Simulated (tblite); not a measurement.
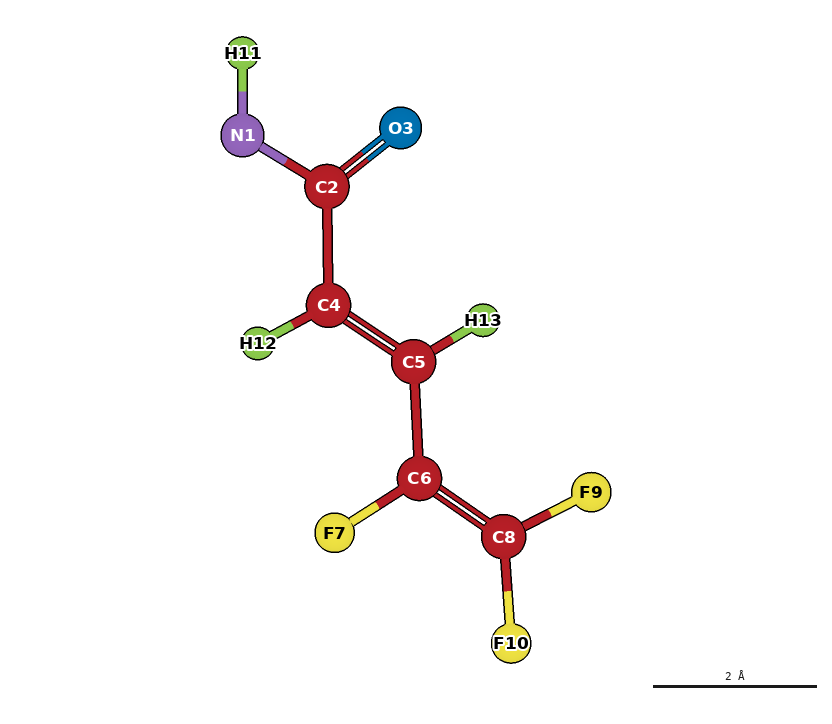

Orthographic view with a scale bar. Charge 0, doublet. The computed structure is the end point of a GFN2-xTB optimisation. A GFN2-xTB frequency run at this geometry shows a minimum.

Give an XYZ file in the frame of the picture: x to the right, y up, z towards the viewer, origin at the mean of the atomic positions.

```xyz
13
C5H3F3NO
N   -1.80   2.61   0.73
C   -0.76   1.98   0.27
O    0.14   2.70  -0.19
C   -0.74   0.52   0.33
C    0.30  -0.18  -0.13
C    0.38  -1.61  -0.11
F   -0.67  -2.28   0.41
C    1.41  -2.33  -0.56
F    2.49  -1.78  -1.09
F    1.51  -3.64  -0.55
H   -1.80   3.62   0.69
H   -1.62   0.05   0.75
H    1.16   0.34  -0.55
```

Time and hardware: the GFN2-xTB harmonic vibrations run behind this (13 atoms in its input) took 0.43 s on one thread of Arm Neoverse V1, with a peak memory of 0.18 GiB. The host was shared, so the time is rough.
